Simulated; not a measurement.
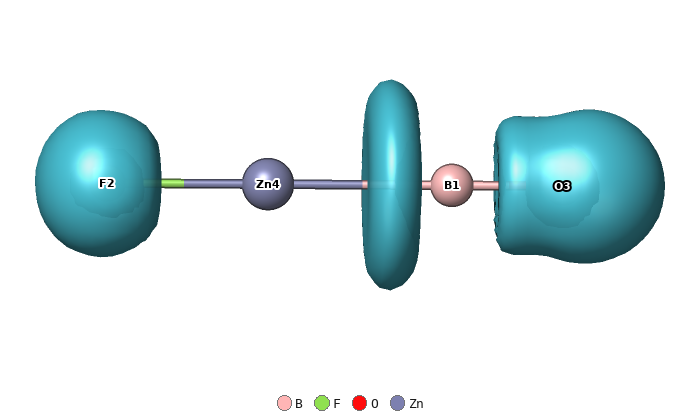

BFOZn (SMILES O=[B][Zn][F]). Isosurface of the ELF at 0.75 (cyan), seen from one side. Only the valence region is drawn (cores and ρ < 0.01 e/Å³ removed).

Geometry: B3LYP-D3(BJ)/def2-SVP.

Computed with isolated molecule in a Gaussian basis; Kohn-Sham density functional theory, functional PBE0.

Input

```
crystal:
  periodic: [false, false, false]
  atoms:
    - {symbol: B, position_ang: [0.000000, 0.000000, -1.131078]}
    - {symbol: F, position_ang: [0.000000, 0.000000, 2.604031]}
    - {symbol: O, position_ang: [0.000000, 0.000000, -2.335508]}
    - {symbol: Zn, position_ang: [0.000000, 0.000000, 0.862555]}
basis:
  gaussian:
    orbitals: def2-TZVPD
hamiltonian:
  xc: {name: PBE0}
output:
  forces: true
  orbitals: {seedname: orbitals}
```

Run with:

```sh
dft run input.yaml --threads 1 --pin off --max-ram 2610MiB --events-out events.jsonl --progress --plain --runs-dir runs
```

### Describe the localisation domains.

At this value the surface marks out one lobe of the valence shell of B pointing towards Zn (polar bonds), one region on O in which the atom's valence shell and bonds are merged and one region wrapped around F (its valence shell).

Values along some short contacts:
B–O (1.20 Å): the ELF peaks at about 0.85 between the atoms, as expected for a short, strongly polar bond. Zn–F (1.74 Å): the ELF peaks at about 0.80 in the valence shell of F, 0.5 Å from its nucleus, and is about 0.20 at the midpoint.

The run behind this (4 atoms in its input) needed 3.9 s on one thread of Intel Xeon 6975P-C (Granite Rapids). The host was shared with other jobs. The program was a development build.
